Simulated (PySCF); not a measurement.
## C₈H₁₉GaO₂: geometry relaxation

C₈H₁₉GaO₂ (Ga(THF)2H3), computed with PBE0-D3(BJ)/def2-SVP geometry optimisation, gas phase (PySCF 2.14.0).

It belongs to a series of runs on one base structure; here: donor: NMe3 to THF.

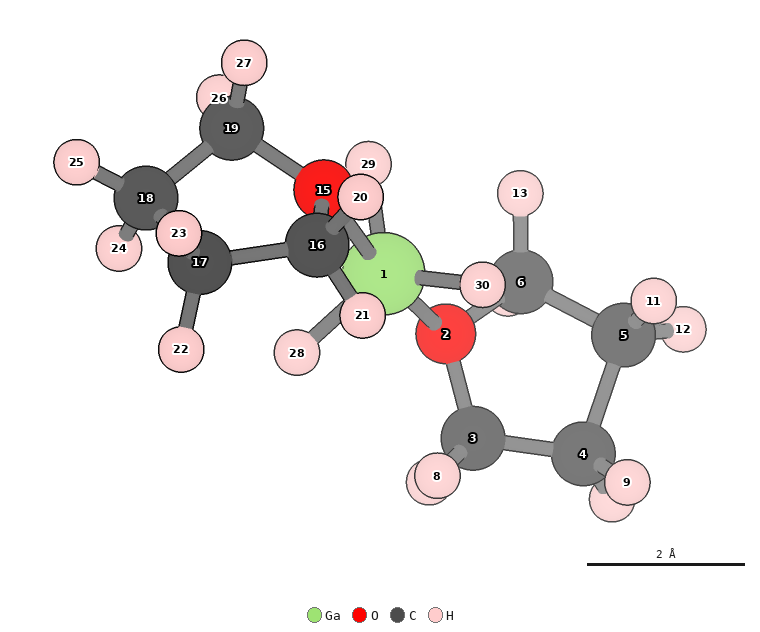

Figure 1. The structure as given in the input (ball-and-stick view, seen at a tilt; atoms are numbered from 1 in the order of the input). Sticks mark near contacts. Bond lengths as drawn: C–C 1.44 to 1.62 Å, C–H 1.06 to 1.18 Å, C–O 1.35 to 1.42 Å, Ga–H 1.49 to 1.61 Å and Ga–O 2.15 to 2.19 Å.

The input:
```
{"job": {"xc": "PBE0", "basis": "def2-SVP", "d3": "d3bj", "grid": 1, "maxiter": 40, "shake": 0.03, "kind": "geom"}, "charge": 0, "multiplicity": 1}
Ga    -0.095830     0.222540     0.011260
O     -0.021910     0.442410     2.149650
C      0.633150    -0.570280     2.826480
C     -0.248200    -1.314130     3.685250
C     -1.646510    -0.534050     3.459810
C     -1.123340     0.830440     2.952030
H      1.487730    -0.106690     3.490340
H      1.228290    -1.173070     2.087000
H     -0.469070    -2.331620     3.414210
H     -0.060470    -1.343260     4.774470
H     -2.288170    -0.991610     2.756190
H     -2.198210    -0.395170     4.425910
H     -1.905430     1.382440     2.298330
H     -0.822570     1.474480     3.799350
O     -0.391150     0.235080    -2.155710
C      0.074290    -0.842610    -2.826200
C      1.295480    -0.415470    -3.695460
C      1.312170     1.090790    -3.476090
C     -0.065120     1.358090    -2.959650
H     -0.809630    -1.239330    -3.472280
H      0.269120    -1.636210    -2.124380
H      2.227420    -0.985150    -3.369450
H      1.163480    -0.674330    -4.801850
H      2.059220     1.342700    -2.748630
H      1.617020     1.576590    -4.399330
H     -0.141100     2.315670    -2.341710
H     -0.797380     1.404890    -3.737140
H      1.406350     0.214970    -0.032270
H     -0.856020     1.644020    -0.021890
H     -0.977130    -0.983200     0.018510
```

The first line tells a small driver script what to run in PySCF; the rest is the geometry in Å.

Machine: 2 CPU threads, shared host.

Launched with:
```bash
OMP_NUM_THREADS=2 python <driver script> task.json out
```

What the program printed:
```
step   0  E = -2390.15136128  max force = 0.107649
step   1  E = -2390.19363923  max force = 0.027825
step   2  E = -2390.19725806  max force = 0.005599
step   3  E = -2390.19794670  max force = 0.003488
step   4  E = -2390.19819492  max force = 0.002991
step   5  E = -2390.19835242  max force = 0.001628
step   6  E = -2390.19843512  max force = 0.001082
step   7  E = -2390.19848703  max force = 0.001173
step   8  E = -2390.19851489  max force = 0.000677
step   9  E = -2390.19852876  max force = 0.000387
optimisation converged
```

Trajectory as extended XYZ (Å, eV, eV/Å), 7 of the 10 frames kept, from step=0 to step=9:
```
30
Properties=species:S:1:pos:R:3:forces:R:3 step=0 energy=-65039.33134
Ga   -0.0958    0.2225    0.0113   -0.9446   1.9223  -0.1478
O    -0.0219    0.4424    2.1496   -0.5282   0.8413   0.3429
C     0.6331   -0.5703    2.8265    5.5356   0.6934   0.0857
C    -0.2482   -1.3141    3.6852   -4.5324  -0.3488   1.4632
C    -1.6465   -0.5341    3.4598    1.8465   1.3855   2.3795
C    -1.1233    0.8304    2.9520   -2.0488  -0.3148  -0.9155
H     1.4877   -0.1067    3.4903   -1.2623  -0.4307  -1.0319
H     1.2283   -1.1731    2.0870   -0.6957   0.3198   0.3109
H    -0.4691   -2.3316    3.4142    0.2899  -0.8782  -0.4563
H    -0.0605   -1.3433    4.7745    0.4562   0.3132  -0.3359
H    -2.2882   -0.9916    2.7562   -0.7685  -0.7973  -1.1567
H    -2.1982   -0.3952    4.4259    0.2372  -0.2463  -0.6049
H    -1.9054    1.3824    2.2983    1.4141  -0.7097   0.8651
H    -0.8226    1.4745    3.7994    0.2160   0.0334  -0.2041
O    -0.3911    0.2351   -2.1557    0.1225   2.1025   0.5744
C     0.0743   -0.8426   -2.8262   -1.0501  -2.4927  -2.8181
C     1.2955   -0.4155   -3.6955    0.2451  -1.5582  -0.4640
C     1.3122    1.0908   -3.4761    0.5841  -0.8083  -0.5802
C    -0.0651    1.3581   -2.9596   -0.0270   1.8873   1.5961
H    -0.8096   -1.2393   -3.4723    1.3342   0.3648   0.4896
H     0.2691   -1.6362   -2.1244    0.3669  -0.5597   0.5531
H     2.2274   -0.9851   -3.3695   -0.8485   0.8862  -0.2589
H     1.1635   -0.6743   -4.8018   -0.0754   0.2236   1.2936
H     2.0592    1.3427   -2.7486    0.5468   0.3129   0.8420
H     1.6170    1.5766   -4.3993   -0.2918   0.5564  -0.3042
H    -0.1411    2.3157   -2.3417   -0.0315  -1.2433  -0.5265
H    -0.7974    1.4049   -3.7371   -0.7987   0.1767  -1.0677
H     1.4063    0.2150   -0.0323    1.2921  -0.1724  -0.1652
H    -0.8560    1.6440   -0.0219    0.1127  -0.0891   0.0426
H    -0.9771   -0.9832    0.0185   -0.6965  -1.3697   0.1993
30
Properties=species:S:1:pos:R:3:forces:R:3 step=2 energy=-65040.58025
Ga   -0.1085    0.2811    0.0094   -0.2832   0.1877  -0.0242
O     0.0260    0.4584    2.2525    0.2214   0.0773   0.0773
C     0.6981   -0.5864    2.9404    0.0352  -0.0755  -0.1448
C    -0.3761   -1.3290    3.7392   -0.2137  -0.1731   0.1432
C    -1.6504   -0.4875    3.5379    0.0802  -0.1024  -0.0841
C    -1.1020    0.8329    3.0256    0.0957  -0.0477  -0.0435
H     1.4762   -0.1596    3.5905    0.0332   0.1175   0.1223
H     1.2074   -1.2065    2.1899   -0.0525  -0.0091  -0.0526
H    -0.5207   -2.3614    3.3859    0.0307   0.0737  -0.0182
H    -0.1072   -1.3907    4.8033    0.0501   0.0137   0.0211
H    -2.2927   -0.9436    2.7678    0.0096   0.0435   0.0688
H    -2.2302   -0.3741    4.4622   -0.0962  -0.0012   0.0214
H    -1.7770    1.3946    2.3700   -0.0630   0.0392  -0.0327
H    -0.7742    1.4898    3.8527   -0.0156   0.0204   0.0152
O    -0.4166    0.2284   -2.2518   -0.0573   0.0205  -0.1192
C     0.0768   -0.9043   -2.9410    0.2879  -0.2006   0.0034
C     1.3024   -0.4248   -3.7485   -0.1065   0.0277   0.0707
C     1.3097    1.0956   -3.5281    0.0714   0.0583   0.0348
C    -0.1036    1.3680   -3.0373   -0.0519  -0.0749   0.0242
H    -0.7062   -1.3045   -3.6025   -0.1175   0.0020  -0.0867
H     0.3081   -1.6773   -2.1919    0.0085   0.0646  -0.0228
H     2.2350   -0.8849   -3.4009    0.0434  -0.0455   0.0552
H     1.1902   -0.6810   -4.8101   -0.0222  -0.0051  -0.0738
H     2.0273    1.3658   -2.7365   -0.0514  -0.0169  -0.0372
H     1.5735    1.6673   -4.4309   -0.0453  -0.0286   0.0251
H    -0.2154    2.2455   -2.3913    0.0201   0.1088   0.0223
H    -0.8248    1.4445   -3.8760    0.0523   0.0037   0.0421
H     1.4743    0.2185   -0.1228   -0.0598  -0.0670  -0.0189
H    -0.8709    1.6759   -0.0151    0.0576  -0.0030   0.0253
H    -0.9722   -1.0517    0.1444    0.1389  -0.0079  -0.0138
30
Properties=species:S:1:pos:R:3:forces:R:3 step=3 energy=-65040.59899
Ga   -0.1285    0.2988    0.0051   -0.1793   0.0641  -0.0273
O     0.0425    0.4675    2.2639    0.1377  -0.0094   0.1034
C     0.7075   -0.5885    2.9477   -0.1110   0.0083  -0.0507
C    -0.3795   -1.3354    3.7431    0.1590  -0.0465   0.0451
C    -1.6429   -0.4895    3.5380   -0.0593  -0.0143  -0.0526
C    -1.0896    0.8344    3.0344    0.0276   0.0188  -0.0513
H     1.4791   -0.1581    3.6096   -0.0016  -0.0160   0.0052
H     1.2039   -1.2083    2.1881    0.0269   0.0146   0.0083
H    -0.5118   -2.3627    3.3763   -0.0318   0.0141  -0.0060
H    -0.0990   -1.4047    4.8051   -0.0272   0.0162  -0.0075
H    -2.2816   -0.9370    2.7616    0.0029   0.0168   0.0252
H    -2.2396   -0.3793    4.4543   -0.0231   0.0055  -0.0079
H    -1.7646    1.4004    2.3779   -0.0130  -0.0093   0.0239
H    -0.7700    1.4894    3.8676   -0.0086  -0.0046  -0.0048
O    -0.4323    0.2245   -2.2687   -0.0512  -0.0559  -0.0530
C     0.0758   -0.9128   -2.9526    0.0458   0.0092   0.0283
C     1.3045   -0.4283   -3.7438    0.0016   0.0280  -0.0143
C     1.3084    1.0922   -3.5218   -0.0109   0.0647   0.0397
C    -0.1101    1.3662   -3.0447    0.0178  -0.0491   0.0228
H    -0.7068   -1.3084   -3.6233    0.0003  -0.0109   0.0021
H     0.3040   -1.6771   -2.1962   -0.0159   0.0064  -0.0135
H     2.2350   -0.8864   -3.3813   -0.0132  -0.0210  -0.0067
H     1.2025   -0.6817   -4.8096    0.0158  -0.0005   0.0069
H     2.0143    1.3626   -2.7221    0.0022  -0.0080  -0.0209
H     1.5735    1.6666   -4.4210    0.0050  -0.0187  -0.0049
H    -0.2231    2.2486   -2.4000    0.0124  -0.0049  -0.0210
H    -0.8178    1.4471   -3.8929    0.0084   0.0122   0.0249
H     1.4503    0.2166   -0.1426   -0.0189  -0.0249  -0.0141
H    -0.8843    1.6917   -0.0111    0.0294   0.0140   0.0201
H    -0.9630   -1.0494    0.1458    0.0722   0.0010   0.0008
30
Properties=species:S:1:pos:R:3:forces:R:3 step=4 energy=-65040.60575
Ga   -0.1484    0.3150    0.0031   -0.0920   0.0123  -0.0230
O     0.0596    0.4780    2.2699    0.1027  -0.0047   0.0610
C     0.7181   -0.5887    2.9437   -0.1538   0.0161   0.0046
C    -0.3743   -1.3416    3.7314    0.1437   0.0404  -0.0407
C    -1.6348   -0.4900    3.5237   -0.0567   0.0086   0.0059
C    -1.0755    0.8386    3.0381   -0.0104  -0.0052  -0.0268
H     1.4858   -0.1659    3.6148    0.0171  -0.0321  -0.0083
H     1.2142   -1.2018    2.1788    0.0350   0.0141   0.0115
H    -0.5084   -2.3634    3.3521   -0.0264  -0.0131   0.0074
H    -0.0983   -1.4182    4.7938   -0.0294   0.0080  -0.0063
H    -2.2697   -0.9261    2.7390    0.0064  -0.0068  -0.0101
H    -2.2439   -0.3854    4.4332    0.0118  -0.0039  -0.0017
H    -1.7503    1.4104    2.3863    0.0065  -0.0029   0.0114
H    -0.7623    1.4853    3.8801    0.0052  -0.0094  -0.0037
O    -0.4527    0.2192   -2.2755   -0.0160  -0.0712  -0.0393
C     0.0710   -0.9188   -2.9508   -0.0214   0.0756   0.0272
C     1.3060   -0.4305   -3.7289    0.0188   0.0059  -0.0031
C     1.3048    1.0902   -3.5082   -0.0447   0.0097   0.0299
C    -0.1198    1.3600   -3.0465    0.0434   0.0097   0.0135
H    -0.7042   -1.3183   -3.6284    0.0196  -0.0187   0.0082
H     0.2932   -1.6774   -2.1883   -0.0060  -0.0223   0.0005
H     2.2320   -0.8880   -3.3539   -0.0094  -0.0102  -0.0160
H     1.2183   -0.6844   -4.7959    0.0084  -0.0048   0.0117
H     2.0021    1.3616   -2.7025    0.0147   0.0060  -0.0023
H     1.5770    1.6621   -4.4063    0.0075  -0.0040  -0.0081
H    -0.2366    2.2440   -2.4049   -0.0045  -0.0076  -0.0054
H    -0.8173    1.4438   -3.9018   -0.0071   0.0094  -0.0025
H     1.4267    0.2222   -0.1631    0.0134   0.0000  -0.0094
H    -0.8968    1.7097   -0.0041    0.0106   0.0074   0.0111
H    -0.9591   -1.0427    0.1579    0.0132  -0.0065   0.0026
30
Properties=species:S:1:pos:R:3:forces:R:3 step=6 energy=-65040.61228
Ga   -0.1906    0.3447   -0.0027    0.0556  -0.0493  -0.0133
O     0.0999    0.5086    2.2682    0.0175   0.0448  -0.0097
C     0.7408   -0.5845    2.9111   -0.0053  -0.0244   0.0186
C    -0.3587   -1.3507    3.6695   -0.0191   0.0313  -0.0469
C    -1.6143   -0.4855    3.4742   -0.0036   0.0036   0.0165
C    -1.0387    0.8534    3.0383   -0.0398  -0.0062   0.0110
H     1.5114   -0.1952    3.5996   -0.0011  -0.0013  -0.0064
H     1.2411   -1.1760    2.1318    0.0023   0.0015  -0.0008
H    -0.5034   -2.3607    3.2628    0.0072  -0.0125   0.0140
H    -0.0980   -1.4541    4.7328    0.0025  -0.0058   0.0054
H    -2.2411   -0.8924    2.6678    0.0057  -0.0061  -0.0137
H    -2.2344   -0.4067    4.3787    0.0167  -0.0011   0.0037
H    -1.7052    1.4515    2.4022    0.0124   0.0071  -0.0031
H    -0.7276    1.4690    3.9036    0.0070  -0.0072   0.0043
O    -0.5042    0.2055   -2.2781   -0.0192  -0.0255  -0.0012
C     0.0559   -0.9327   -2.9224   -0.0161   0.0276   0.0190
C     1.3096   -0.4389   -3.6661    0.0092  -0.0128   0.0049
C     1.2893    1.0834   -3.4576    0.0022  -0.0251  -0.0059
C    -0.1495    1.3456   -3.0412    0.0167   0.0437  -0.0072
H    -0.6909   -1.3538   -3.6182    0.0080   0.0012   0.0011
H     0.2629   -1.6801   -2.1441    0.0019  -0.0066   0.0036
H     2.2261   -0.8893   -3.2607    0.0013   0.0080  -0.0016
H     1.2580   -0.7029   -4.7328   -0.0059   0.0034   0.0008
H     1.9636    1.3670   -2.6369    0.0017   0.0063   0.0045
H     1.5831    1.6471   -4.3544   -0.0016   0.0054  -0.0010
H    -0.2878    2.2314   -2.4066   -0.0093  -0.0081   0.0069
H    -0.8214    1.4283   -3.9166   -0.0030  -0.0056  -0.0085
H     1.3820    0.2485   -0.2051    0.0078   0.0150   0.0016
H    -0.9295    1.7422    0.0044   -0.0171  -0.0050  -0.0007
H    -0.9719   -1.0240    0.1850   -0.0345   0.0037   0.0042
30
Properties=species:S:1:pos:R:3:forces:R:3 step=8 energy=-65040.61445
Ga   -0.2010    0.3496   -0.0039    0.0343  -0.0268   0.0010
O     0.1218    0.5285    2.2628   -0.0184   0.0324  -0.0032
C     0.7516   -0.5826    2.8860    0.0348  -0.0154  -0.0147
C    -0.3552   -1.3537    3.6245   -0.0326  -0.0186   0.0199
C    -1.6045   -0.4765    3.4442    0.0139  -0.0064  -0.0082
C    -1.0167    0.8663    3.0388    0.0113   0.0011   0.0034
H     1.5250   -0.2143    3.5825   -0.0075   0.0082   0.0059
H     1.2504   -1.1621    2.0965   -0.0071   0.0000  -0.0021
H    -0.5052   -2.3573    3.2032    0.0032   0.0058  -0.0051
H    -0.0994   -1.4784    4.6871    0.0052   0.0017  -0.0002
H    -2.2306   -0.8623    2.6266   -0.0008   0.0016   0.0062
H    -2.2228   -0.4129    4.3507   -0.0061   0.0014  -0.0002
H    -1.6734    1.4867    2.4144   -0.0023   0.0023  -0.0005
H    -0.6994    1.4577    3.9188   -0.0001  -0.0013   0.0015
O    -0.5281    0.1949   -2.2715   -0.0139   0.0263   0.0068
C     0.0526   -0.9415   -2.8970    0.0204  -0.0238  -0.0054
C     1.3125   -0.4424   -3.6270   -0.0032  -0.0012  -0.0018
C     1.2760    1.0811   -3.4312    0.0099   0.0052  -0.0006
C    -0.1703    1.3352   -3.0363   -0.0149  -0.0064  -0.0034
H    -0.6780   -1.3776   -3.6004   -0.0039   0.0046  -0.0026
H     0.2561   -1.6813   -2.1100   -0.0003   0.0054  -0.0015
H     2.2281   -0.8803   -3.2070    0.0009   0.0004   0.0044
H     1.2762   -0.7141   -4.6923   -0.0009   0.0007  -0.0021
H     1.9374    1.3785   -2.6045   -0.0038  -0.0026  -0.0011
H     1.5760    1.6406   -4.3287   -0.0030  -0.0009   0.0011
H    -0.3266    2.2211   -2.4064    0.0007   0.0033  -0.0002
H    -0.8310    1.4070   -3.9214    0.0039  -0.0033   0.0024
H     1.3711    0.2609   -0.2183   -0.0087   0.0018   0.0025
H    -0.9490    1.7430    0.0046   -0.0061  -0.0023  -0.0028
H    -0.9872   -1.0151    0.2019   -0.0047   0.0070   0.0004
30
Properties=species:S:1:pos:R:3:forces:R:3 step=9 energy=-65040.61483
Ga   -0.1981    0.3468   -0.0029    0.0055  -0.0088   0.0036
O     0.1270    0.5327    2.2629   -0.0118   0.0089   0.0049
C     0.7531   -0.5835    2.8823    0.0091  -0.0043  -0.0133
C    -0.3575   -1.3541    3.6168   -0.0055  -0.0156   0.0194
C    -1.6031   -0.4717    3.4399    0.0051  -0.0006  -0.0052
C    -1.0103    0.8708    3.0409    0.0158   0.0036  -0.0033
H     1.5263   -0.2196    3.5813   -0.0031   0.0036   0.0042
H     1.2499   -1.1613    2.0905   -0.0007   0.0001   0.0009
H    -0.5098   -2.3554    3.1912   -0.0007   0.0060  -0.0072
H    -0.1019   -1.4843    4.6789    0.0019   0.0023  -0.0019
H    -2.2304   -0.8515    2.6206   -0.0017   0.0012   0.0049
H    -2.2212   -0.4097    4.3467   -0.0065   0.0009  -0.0017
H    -1.6643    1.4971    2.4194   -0.0037   0.0005   0.0018
H    -0.6902    1.4564    3.9238   -0.0012  -0.0002   0.0004
O    -0.5306    0.1906   -2.2691   -0.0047   0.0199   0.0030
C     0.0553   -0.9445   -2.8925    0.0169  -0.0154  -0.0084
C     1.3137   -0.4414   -3.6223   -0.0036   0.0029  -0.0016
C     1.2705    1.0823   -3.4293    0.0012   0.0087   0.0007
C    -0.1773    1.3310   -3.0362   -0.0127  -0.0142   0.0024
H    -0.6731   -1.3841   -3.5960   -0.0029   0.0020  -0.0010
H     0.2612   -1.6821   -2.1042   -0.0012   0.0022  -0.0015
H     2.2310   -0.8742   -3.2005   -0.0002  -0.0015   0.0020
H     1.2792   -0.7148   -4.6872    0.0018  -0.0014  -0.0004
H     1.9296    1.3844   -2.6026   -0.0013  -0.0027  -0.0010
H     1.5684    1.6416   -4.3277   -0.0005  -0.0012   0.0007
H    -0.3384    2.2174   -2.4081    0.0011   0.0035  -0.0028
H    -0.8375    1.3972   -3.9221    0.0020  -0.0006   0.0016
H     1.3733    0.2604   -0.2187   -0.0047  -0.0021   0.0012
H    -0.9510    1.7381    0.0038    0.0009   0.0006  -0.0019
H    -0.9875   -1.0154    0.2071    0.0054   0.0017  -0.0004
```

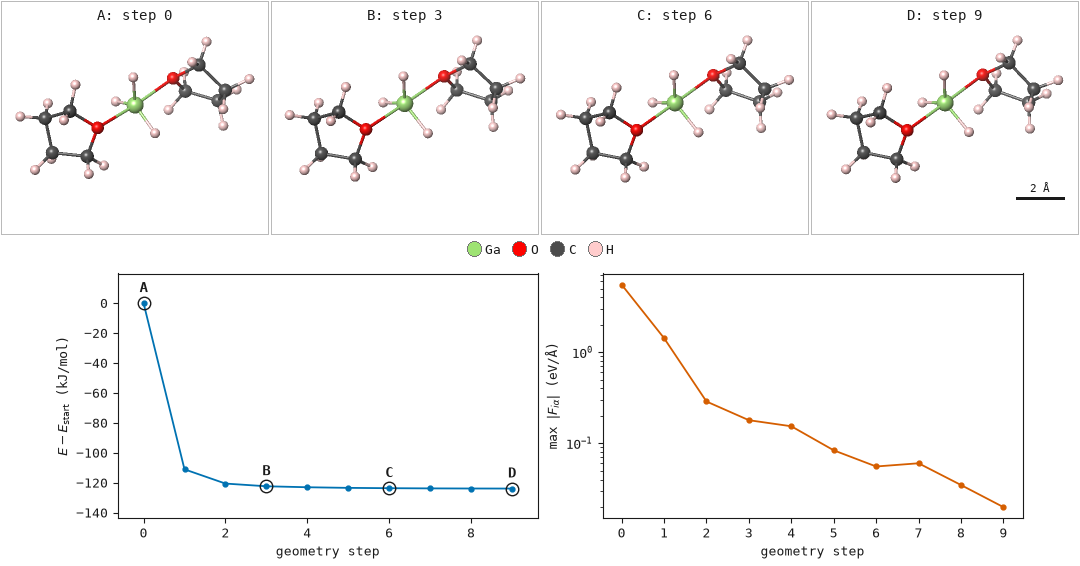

Figure 2. Frames of the relaxation (ball-and-stick view, seen at a tilt) above the curves, on which the letters mark them (steps are counted from 0).

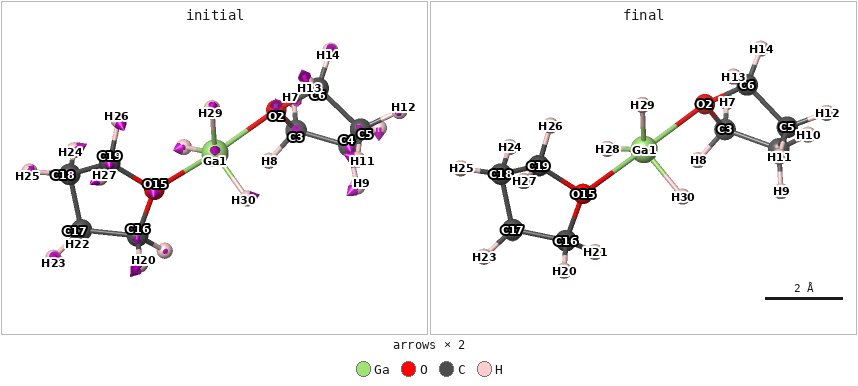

Figure 3. Before (left) and after (right) the relaxation, at one scale (ball-and-stick view, seen at a tilt). The pink arrows give the displacements, magnified 2 times. The atom that moves furthest after the best rigid fit is H13 (0.29 Å). Largest moves by element: H 0.29 Å, O 0.20 Å, Ga 0.16 Å, C 0.15 Å. Among the contacts that change: Ga1–O2 2.151 → 2.297 Å, Ga1–O15 2.187 → 2.296 Å, C3–C4 1.438 → 1.538 Å, Ga1–H30 1.494 → 1.588 Å. Among the angles that change: C3–C4–H10 119.9° → 110.6°, H28–Ga1–H30 125.9° → 117.6°, Ga1–O2–C6 124.4° → 116.5°. After 9 geometry steps the energy has fallen by 123.8 kJ/mol. Largest force component: 5.5 eV/Å at the start, 0.02 eV/Å at the end. (Atoms are counted from 1 in the order of the input.)

Summary:

| quantity | value |
| --- | --- |
| outcome | converged |
| total energy | −2390.198529 hartree |
| dipole moment | 0.98 D |
| point group | C2 |
| wall time | 2.8 min (CPU time 6.9 min) |
| peak memory | 1.9 GiB |

Hardware used: 2 threads of AMD EPYC 9R45. The machine was shared with other jobs.
